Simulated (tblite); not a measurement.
## Geometry relaxation of C9H26Si10

C9H26Si10, computed with GFN2-xTB geometry optimisation, gas phase (tblite 0.8.0).

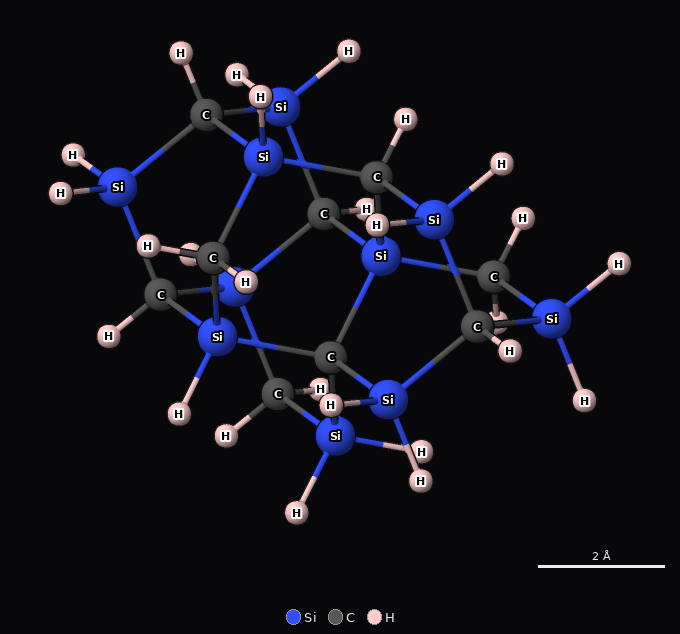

The starting structure (ball-and-stick view, seen at a tilt). Bond lengths as drawn: C–H 1.09 Å, C–Si 1.88 to 1.90 Å and H–Si 1.43 to 1.45 Å.

Results in brief:

- outcome: converged
- total energy: −1354.3249 eV
- HOMO: −9.71 eV
- LUMO: −5.09 eV
- point group: C1
- dipole moment: 0.89 D
- hardware: 2 CPU threads, shared host
- wall time: 3.4 s (CPU time 4.5 s)
- peak memory: 0.16 GiB

Input:
```
{"job": {"kind": "relax", "xc": "GFN2-xTB", "basis": "xTB"}, "charge": 0, "multiplicity": 1}
Si     0.347500    -2.778000     2.563800
C      0.339400    -2.773600     0.670600
Si     0.347800     2.561400    -2.468100
Si    -1.199600     1.678100     0.042000
C     -1.199900     1.672500    -1.836400
Si    -1.202200    -0.106700    -2.471700
Si     0.342700    -0.994500     0.044900
C      0.346000    -0.993500    -1.838300
Si    -2.737700    -0.998300     0.047800
C     -2.743200    -0.997000    -1.838200
C      0.340500     2.562500     0.675400
Si    -1.201400    -0.108200     2.565400
C     -1.202300    -0.105500     0.682500
C      0.344800    -0.996800     3.192000
Si     1.881800     1.678800     0.048400
C      1.882100     1.674300    -1.833500
Si     1.884400    -0.104300    -2.468200
Si     1.882900    -0.109600     2.564400
C      1.883400    -0.104400     0.680000
H     -0.830400    -3.454100     3.048100
H      1.516000    -3.451200     3.046900
H     -0.548300    -3.288500     0.313900
H      1.235900    -3.285400     0.320700
H      0.338400     3.917100    -1.990600
H      0.343100     2.566300    -3.908200
H     -2.380800     2.351700     0.530700
H     -2.088200     2.189900    -2.203800
H     -1.199500    -0.105600    -3.907900
H      0.343200    -2.023500    -2.205100
H     -2.739300    -2.353400     0.531600
H     -3.912600    -0.316800     0.527100
H     -2.742300    -2.022600    -2.202900
H     -3.631400    -0.482300    -2.205000
H      0.344700     3.590100     0.317800
H      0.343800     2.565500     1.764200
H     -1.198400     1.253600     3.042500
H     -2.375500    -0.784900     3.041300
H      0.343500    -0.993700     4.282100
H      3.060900     2.348700     0.528100
H      2.769200     2.191000    -2.201900
H      1.883900    -0.108500    -3.905300
H      3.065700    -0.790600    -1.985400
H      1.888900     1.252400     3.041800
H      3.062400    -0.785500     3.043600
H      2.770300    -0.618400     0.316500
```

The first line tells a small driver script what to run in tblite; the rest is the geometry in Å.

Launched with:
```bash
OMP_NUM_THREADS=2 python <driver script> task.json out
```

What the program printed:
```
step      E/eV     max force
  0   -1353.85097    0.959
  1   -1353.97230    0.589
  2   -1354.07216    0.511
  3   -1354.13161    0.561
  4   -1354.18700    0.390
  5   -1354.21367    0.261
  6   -1354.23020    0.209
  7   -1354.24199    0.223
  8   -1354.25646    0.255
  9   -1354.27240    0.232
 10   -1354.28503    0.274
 11   -1354.29336    0.209
 12   -1354.29927    0.130
 13   -1354.30298    0.101
 14   -1354.30552    0.086
 15   -1354.30766    0.093
 16   -1354.30961    0.077
 17   -1354.31130    0.064
 18   -1354.31273    0.082
 19   -1354.31416    0.079
 20   -1354.31567    0.083
 21   -1354.31695    0.059
 22   -1354.31779    0.043
 23   -1354.31842    0.041
 24   -1354.31916    0.059
 25   -1354.32009    0.063
 26   -1354.32096    0.044
 27   -1354.32148    0.034
 28   -1354.32177    0.026
 29   -1354.32202    0.032
 30   -1354.32234    0.029
 31   -1354.32271    0.034
 32   -1354.32309    0.038
 33   -1354.32345    0.034
 34   -1354.32375    0.034
 35   -1354.32399    0.027
 36   -1354.32419    0.023
 37   -1354.32438    0.023
 38   -1354.32459    0.026
 39   -1354.32477    0.022
 40   -1354.32489    0.018
```

Trajectory as extended XYZ (Å, eV, eV/Å), 5 of the 24 frames kept, from step=0 to step=40:
```
45
Properties=species:S:1:pos:R:3:forces:R:3 step=0 energy=-1353.85097
Si    0.3475   -2.7780    2.5638   -0.2440   0.4160  -0.3050
C     0.3394   -2.7736    0.6706    0.1690  -0.1400   0.3130
Si    0.3478    2.5614   -2.4681   -0.1760  -0.4090   0.0320
Si   -1.1996    1.6781    0.0420    0.1180  -0.1900   0.1950
C    -1.1999    1.6725   -1.8364    0.1250   0.0770  -0.3500
Si   -1.2022   -0.1067   -2.4717    0.0010  -0.1180   0.3340
Si    0.3427   -0.9945    0.0449    0.0010  -0.1500   0.0020
C     0.3460   -0.9935   -1.8383   -0.0810   0.0240  -0.4390
Si   -2.7377   -0.9983    0.0478    0.2400   0.2410  -0.2860
C    -2.7432   -0.9970   -1.8382    0.0020   0.0230  -0.0350
C     0.3405    2.5625    0.6754    0.0450   0.0280   0.1520
Si   -1.2014   -0.1082    2.5654    0.4770  -0.1700  -0.0910
C    -1.2023   -0.1055    0.6825    0.0110   0.0870  -0.0020
C     0.3448   -0.9968    3.1920   -0.0870  -0.0250   0.0100
Si    1.8818    1.6788    0.0484   -0.1320  -0.2710   0.0380
C     1.8821    1.6743   -1.8335   -0.0140  -0.0570  -0.2650
Si    1.8844   -0.1043   -2.4682   -0.1740   0.0600   0.1900
Si    1.8829   -0.1096    2.5644   -0.1680  -0.1850  -0.1390
C     1.8834   -0.1044    0.6800   -0.0310   0.1290   0.1750
H    -0.8304   -3.4541    3.0481   -0.4910  -0.3380   0.2420
H     1.5160   -3.4512    3.0469    0.6660  -0.4320   0.3010
H    -0.5483   -3.2885    0.3139    0.2300  -0.1340  -0.1100
H     1.2359   -3.2854    0.3207   -0.2530  -0.1110  -0.1190
H     0.3384    3.9171   -1.9906    0.0030   0.7770   0.1020
H     0.3431    2.5663   -3.9082    0.0020   0.0620  -0.6930
H    -2.3808    2.3517    0.5307   -0.6600   0.4140   0.2640
H    -2.0882    2.1899   -2.2038    0.1250  -0.0510   0.0150
H    -1.1995   -0.1056   -3.9079   -0.0360  -0.0160  -0.9580
H     0.3432   -2.0235   -2.2051    0.0290   0.1670   0.0180
H    -2.7393   -2.3534    0.5316   -0.1070  -0.6680   0.2570
H    -3.9126   -0.3168    0.5271   -0.5800   0.2810   0.2470
H    -2.7423   -2.0226   -2.2029   -0.1940   0.1610  -0.0870
H    -3.6314   -0.4823   -2.2050    0.0800  -0.2760  -0.0420
H     0.3447    3.5901    0.3178   -0.0160  -0.0380   0.2330
H     0.3438    2.5655    1.7642   -0.0190   0.1840  -0.1440
H    -1.1984    1.2536    3.0425   -0.0960   0.5600   0.3700
H    -2.3755   -0.7849    3.0413   -0.6380  -0.2980   0.3800
H     0.3435   -0.9937    4.2821   -0.0010  -0.0090  -0.0520
H     3.0609    2.3487    0.5281    0.7600   0.4490   0.3010
H     2.7692    2.1910   -2.2019   -0.0880  -0.0740   0.0120
H     1.8839   -0.1085   -3.9053    0.0690  -0.0280  -0.7540
H     3.0657   -0.7906   -1.9854    0.4860  -0.2640   0.0140
H     1.8889    1.2524    3.0418    0.0770   0.5230   0.3600
H     3.0624   -0.7855    3.0436    0.5710  -0.2640   0.2720
H     2.7703   -0.6184    0.3165   -0.0020   0.0530   0.0410
45
Properties=species:S:1:pos:R:3:forces:R:3 step=6 energy=-1354.23020
Si    0.3403   -2.8049    2.5901   -0.0040   0.0670  -0.0830
C     0.3519   -2.7908    0.6902    0.0230  -0.0250   0.0010
Si    0.3415    2.5857   -2.5060    0.0240  -0.0880   0.0310
Si   -1.2291    1.6935    0.0605    0.0650  -0.0650  -0.0330
C    -1.1859    1.6693   -1.8488    0.0520   0.0540  -0.0700
Si   -1.2080   -0.1086   -2.5263    0.0180   0.0100   0.0740
Si    0.3443   -1.0043    0.0328   -0.0450   0.0960   0.0690
C     0.3468   -0.9823   -1.8750    0.0410   0.0250  -0.0550
Si   -2.7588   -1.0024    0.0616    0.0220   0.0220  -0.0880
C    -2.7406   -0.9976   -1.8407   -0.0230  -0.0050  -0.0230
C     0.3467    2.5593    0.6838   -0.0220   0.0340   0.0270
Si   -1.2143   -0.1016    2.5944    0.0900  -0.0570   0.0060
C    -1.2087   -0.1051    0.6946   -0.1470   0.0360   0.0650
C     0.3470   -1.0025    3.1948   -0.0200  -0.0370   0.0150
Si    1.9197    1.6934    0.0602   -0.0930   0.0070  -0.0310
C     1.8685    1.6644   -1.8482    0.0000   0.0010  -0.0290
Si    1.9074   -0.1181   -2.5078   -0.0310   0.0760   0.0080
Si    1.9116   -0.1075    2.5980   -0.0700  -0.0600   0.0070
C     1.8796   -0.0936    0.7043    0.0310   0.1140   0.0760
H    -0.8721   -3.4924    3.0761    0.0980  -0.0290   0.0310
H     1.5562   -3.4886    3.0743   -0.0870  -0.0460   0.0490
H    -0.5144   -3.3175    0.2995   -0.0140  -0.0260   0.0430
H     1.2185   -3.3200    0.3018    0.0500  -0.0170   0.0610
H     0.3394    3.9817   -2.0123    0.0090  -0.0300  -0.1920
H     0.3430    2.5835   -3.9832   -0.0010   0.0840   0.0510
H    -2.4479    2.3981    0.5555    0.0840  -0.0100  -0.0530
H    -2.0750    2.1857   -2.2097    0.0220  -0.0090  -0.0280
H    -1.2115   -0.1114   -4.0081   -0.0580  -0.0130  -0.0360
H     0.3483   -2.0156   -2.2214    0.0040   0.0430  -0.0630
H    -2.7660   -2.3991    0.5518   -0.1170   0.0900  -0.0110
H    -3.9651   -0.3003    0.5498    0.0250  -0.0980  -0.0180
H    -2.7735   -2.0148   -2.2222    0.0190  -0.0170   0.0290
H    -3.6375   -0.5151   -2.2198   -0.0120   0.0190   0.0220
H     0.3437    3.5939    0.3525    0.0070   0.0160  -0.0080
H     0.3431    2.5946    1.7688    0.0150  -0.0410   0.0090
H    -1.2208    1.2904    3.0992   -0.0830  -0.1260   0.1120
H    -2.4229   -0.7963    3.0907    0.0600   0.0970   0.0940
H     0.3432   -0.9980    4.2848    0.0010  -0.0240  -0.0040
H     3.1372    2.3937    0.5550   -0.0480  -0.0190  -0.0570
H     2.7579    2.1801   -2.2094   -0.0290  -0.0210  -0.0500
H     1.9039   -0.1174   -3.9814    0.0990  -0.0330  -0.0160
H     3.1153   -0.8176   -2.0108   -0.0230   0.0230  -0.1900
H     1.9094    1.2835    3.0988    0.0980  -0.1230   0.1370
H     3.1214   -0.8045    3.0791   -0.0140   0.0720   0.0530
H     2.7669   -0.6048    0.3315   -0.0160   0.0290   0.0700
45
Properties=species:S:1:pos:R:3:forces:R:3 step=18 energy=-1354.31273
Si    0.3431   -2.8136    2.5971   -0.0030  -0.0310  -0.0340
C     0.3623   -2.7888    0.6984    0.0100   0.0600  -0.0450
Si    0.3494    2.5869   -2.5388    0.0070  -0.0010  -0.0220
Si   -1.2160    1.6877    0.0469   -0.0180   0.0210  -0.0060
C    -1.1715    1.6764   -1.8672   -0.0080  -0.0170   0.0080
Si   -1.2129   -0.1051   -2.5325    0.0440  -0.0040  -0.0110
Si    0.3408   -0.9964    0.0366   -0.0090   0.0410   0.0310
C     0.3564   -0.9628   -1.8864   -0.0060  -0.0160   0.0800
Si   -2.7734   -0.9938    0.0581   -0.0250  -0.0030  -0.0350
C    -2.7442   -0.9950   -1.8425    0.0380   0.0260  -0.0420
C     0.3443    2.5685    0.6839   -0.0200  -0.0110  -0.0050
Si   -1.2182   -0.1152    2.6165    0.0120  -0.0150   0.0240
C    -1.2258   -0.1049    0.7104   -0.0010   0.0130   0.0010
C     0.3441   -1.0180    3.2080    0.0160  -0.0350   0.0140
Si    1.9071    1.7025    0.0444   -0.0040   0.0320   0.0090
C     1.8695    1.6686   -1.8687    0.0090   0.0060   0.0170
Si    1.9122   -0.1045   -2.5427   -0.0170  -0.0160  -0.0070
Si    1.9100   -0.1145    2.6319   -0.0040  -0.0070  -0.0010
C     1.8649   -0.0677    0.7341   -0.0040   0.0060  -0.0200
H    -0.8443   -3.5280    3.0973   -0.0170  -0.0050   0.0000
H     1.5260   -3.5310    3.1092    0.0090   0.0000   0.0070
H    -0.4996   -3.3265    0.3098    0.0380  -0.0120   0.0190
H     1.2415   -3.3082    0.3228   -0.0090  -0.0070   0.0230
H     0.3498    4.0034   -2.1217    0.0080   0.0100  -0.0100
H     0.3469    2.6117   -4.0131    0.0020  -0.0360  -0.0280
H    -2.4245    2.4140    0.5198   -0.0100   0.0010  -0.0120
H    -2.0605    2.1910   -2.2298    0.0060   0.0110   0.0070
H    -1.2532   -0.1218   -4.0172   -0.0110  -0.0040   0.0170
H     0.3585   -1.9926   -2.2438    0.0050   0.0120  -0.0020
H    -2.8407   -2.3837    0.5472   -0.0010  -0.0260   0.0160
H    -3.9962   -0.3255    0.5371   -0.0180   0.0400   0.0020
H    -2.7693   -2.0145   -2.2200    0.0010   0.0060   0.0350
H    -3.6401   -0.5146   -2.2277   -0.0030  -0.0050   0.0290
H     0.3336    3.6082    0.3673    0.0040  -0.0180  -0.0050
H     0.3438    2.5782    1.7700    0.0100  -0.0140  -0.0070
H    -1.2549    1.2469    3.1897    0.0120   0.0050  -0.0080
H    -2.4161   -0.7808    3.1685    0.0050  -0.0310  -0.0160
H     0.3387   -1.0327    4.2971   -0.0120   0.0210   0.0160
H     3.1273    2.4052    0.5153    0.0110   0.0110  -0.0180
H     2.7580    2.1812   -2.2344    0.0020   0.0110  -0.0040
H     1.9482   -0.1201   -4.0160   -0.0330   0.0250  -0.0380
H     3.1361   -0.8174   -2.1206    0.0110   0.0050   0.0100
H     1.9635    1.2366    3.2242   -0.0150  -0.0070   0.0110
H     3.1277   -0.7963    3.1156   -0.0180  -0.0350  -0.0150
H     2.7577   -0.5751    0.3693    0.0080  -0.0050   0.0150
45
Properties=species:S:1:pos:R:3:forces:R:3 step=30 energy=-1354.32234
Si    0.3421   -2.8243    2.6007    0.0040  -0.0280  -0.0060
C     0.3746   -2.7751    0.7025    0.0030  -0.0040   0.0130
Si    0.3542    2.5821   -2.5575   -0.0120   0.0100   0.0100
Si   -1.2238    1.6931    0.0444   -0.0030  -0.0140  -0.0070
C    -1.1659    1.6803   -1.8694   -0.0050  -0.0020  -0.0120
Si   -1.2047   -0.1031   -2.5274    0.0230  -0.0040  -0.0090
Si    0.3390   -0.9809    0.0501    0.0010   0.0100   0.0010
C     0.3614   -0.9557   -1.8701    0.0130  -0.0040  -0.0080
Si   -2.7824   -0.9831    0.0623    0.0030  -0.0020   0.0160
C    -2.7347   -0.9878   -1.8357   -0.0070  -0.0020   0.0010
C     0.3399    2.5645    0.6799    0.0030   0.0170   0.0080
Si   -1.2186   -0.1280    2.6247   -0.0070   0.0050  -0.0070
C    -1.2328   -0.0974    0.7186   -0.0120  -0.0030  -0.0060
C     0.3411   -1.0317    3.2182    0.0100  -0.0190  -0.0030
Si    1.9092    1.7132    0.0394    0.0100  -0.0130   0.0120
C     1.8735    1.6754   -1.8728    0.0040  -0.0160  -0.0080
Si    1.9086   -0.0971   -2.5483   -0.0040  -0.0200   0.0000
Si    1.9041   -0.1259    2.6408    0.0150   0.0110  -0.0120
C     1.8644   -0.0530    0.7426    0.0130  -0.0010   0.0040
H    -0.8505   -3.5417    3.0887    0.0110   0.0050  -0.0110
H     1.5242   -3.5445    3.1163   -0.0240   0.0100  -0.0060
H    -0.4763   -3.3253    0.3082    0.0130  -0.0020  -0.0090
H     1.2619   -3.2854    0.3341    0.0020   0.0070   0.0000
H     0.3608    4.0065   -2.1674   -0.0030   0.0030  -0.0100
H     0.3496    2.5693   -4.0332   -0.0010  -0.0170  -0.0030
H    -2.4380    2.4226    0.4993    0.0110  -0.0050   0.0020
H    -2.0531    2.1948   -2.2364   -0.0070   0.0030   0.0010
H    -1.2584   -0.1304   -4.0115    0.0100  -0.0010   0.0140
H     0.3664   -1.9874   -2.2210   -0.0040   0.0010  -0.0070
H    -2.8617   -2.3746    0.5532   -0.0020   0.0250   0.0080
H    -4.0042   -0.2967    0.5252    0.0140   0.0060   0.0030
H    -2.7582   -2.0102   -2.2030   -0.0060  -0.0110  -0.0040
H    -3.6306   -0.5103   -2.2224   -0.0180  -0.0040  -0.0090
H     0.3274    3.6046    0.3685    0.0010   0.0260  -0.0010
H     0.3450    2.5655    1.7655   -0.0040   0.0090   0.0170
H    -1.2480    1.2322    3.1998   -0.0160   0.0110   0.0110
H    -2.4090   -0.8145    3.1657   -0.0110   0.0000  -0.0020
H     0.3344   -1.0410    4.3075   -0.0070  -0.0050   0.0080
H     3.1325    2.4251    0.4893   -0.0080   0.0010   0.0100
H     2.7612    2.1863   -2.2428    0.0060   0.0080   0.0080
H     1.9089   -0.0960   -4.0254   -0.0090  -0.0020   0.0210
H     3.1417   -0.8057   -2.1432   -0.0110   0.0090  -0.0110
H     1.9567    1.2137    3.2580    0.0100  -0.0030  -0.0020
H     3.1124   -0.8380    3.1043   -0.0040  -0.0010   0.0000
H     2.7560   -0.5666    0.3831    0.0030   0.0040  -0.0120
45
Properties=species:S:1:pos:R:3:forces:R:3 step=40 energy=-1354.32489
Si    0.3391   -2.8291    2.5972   -0.0020  -0.0090  -0.0080
C     0.3851   -2.7723    0.7006    0.0020  -0.0030  -0.0020
Si    0.3534    2.5781   -2.5622   -0.0010  -0.0110   0.0030
Si   -1.2193    1.6975    0.0438   -0.0080  -0.0100   0.0000
C    -1.1661    1.6786   -1.8703   -0.0030   0.0010   0.0030
Si   -1.2033   -0.1070   -2.5246    0.0010   0.0040   0.0030
Si    0.3412   -0.9768    0.0541    0.0050   0.0050  -0.0080
C     0.3619   -0.9579   -1.8643    0.0060   0.0020  -0.0170
Si   -2.7830   -0.9722    0.0633    0.0020   0.0040   0.0090
C    -2.7374   -0.9897   -1.8358    0.0010  -0.0020   0.0090
C     0.3402    2.5754    0.6836   -0.0100   0.0020   0.0030
Si   -1.2212   -0.1297    2.6259    0.0030  -0.0010  -0.0050
C    -1.2300   -0.0925    0.7197   -0.0010   0.0000  -0.0060
C     0.3391   -1.0364    3.2167    0.0030  -0.0130  -0.0040
Si    1.9090    1.7199    0.0453   -0.0070  -0.0070   0.0070
C     1.8717    1.6759   -1.8675    0.0090  -0.0050   0.0010
Si    1.9047   -0.0964   -2.5459    0.0020   0.0030  -0.0030
Si    1.9064   -0.1337    2.6408   -0.0010   0.0010   0.0030
C     1.8682   -0.0488    0.7430    0.0020   0.0020   0.0110
H    -0.8552   -3.5495    3.0746   -0.0020   0.0080  -0.0070
H     1.5154   -3.5519    3.1191   -0.0060   0.0030   0.0000
H    -0.4559   -3.3284    0.2941    0.0020  -0.0080  -0.0010
H     1.2809   -3.2706    0.3365    0.0060  -0.0020   0.0030
H     0.3604    4.0089   -2.1966   -0.0060  -0.0070  -0.0030
H     0.3495    2.5333   -4.0373    0.0020   0.0050  -0.0070
H    -2.4359    2.4221    0.4978    0.0020   0.0070   0.0050
H    -2.0542    2.1916   -2.2378   -0.0020   0.0000   0.0060
H    -1.2442   -0.1374   -4.0081   -0.0060  -0.0020   0.0000
H     0.3673   -1.9890   -2.2163    0.0000  -0.0040   0.0030
H    -2.8720   -2.3555    0.5726    0.0000   0.0040  -0.0040
H    -3.9955   -0.2709    0.5266   -0.0010   0.0090  -0.0060
H    -2.7597   -2.0144   -2.1975    0.0030  -0.0020   0.0040
H    -3.6343   -0.5165   -2.2267    0.0030  -0.0010   0.0020
H     0.3279    3.6164    0.3729    0.0010   0.0020  -0.0090
H     0.3398    2.5769    1.7696    0.0050   0.0010   0.0060
H    -1.2653    1.2263    3.2103    0.0030   0.0130   0.0030
H    -2.4128   -0.8212    3.1574   -0.0100  -0.0090   0.0040
H     0.3305   -1.0511    4.3064    0.0020   0.0110  -0.0020
H     3.1293    2.4356    0.4973   -0.0050  -0.0040   0.0040
H     2.7601    2.1871   -2.2358    0.0040   0.0030  -0.0040
H     1.8827   -0.0927   -4.0222    0.0080   0.0000   0.0060
H     3.1450   -0.8013   -2.1591   -0.0100   0.0030  -0.0020
H     1.9672    1.2023    3.2637    0.0060   0.0060   0.0010
H     3.1096   -0.8560    3.1010    0.0010  -0.0020  -0.0010
H     2.7598   -0.5590    0.3777   -0.0040   0.0030   0.0000
```

Hardware used: 2 threads of Arm Neoverse N1. The machine was shared with other jobs.
